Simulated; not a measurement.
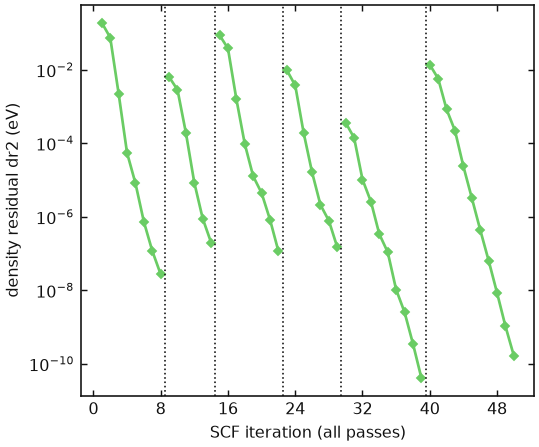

Convergence history. SCF iterations of a calculation: density residual dr2. The run: TaTlS₂ (P1, 8 atoms in the cell), by DFT PBE, scalar-relativistic, plane waves, PAW; cutoff 420 eV, 12×12×2 k-mesh, Gaussian smearing of 0.1 eV. Each stretch between dotted lines is the SCF of one geometry step of a relaxation. The starting density is a sum of atomic densities corrected by a trained network.

It did not finish: the time limit cut it off after 50 iterations in all. There are 6 passes, of 8, 6, 8, 7, 10 and 11 iterations. In pass 6, the residual is still falling at the last step (down to 1.7 × 10⁻¹⁰). The residual starts near 0.2 and ends near 2 × 10⁻¹⁰ eV.

The PBE cell relaxation behind this (8 atoms in its input) was stopped at its time limit after 12 min of wall time on one thread of Arm Neoverse V1, with a peak memory of 1.1 GiB. The host was shared with other jobs. The program was a development build.
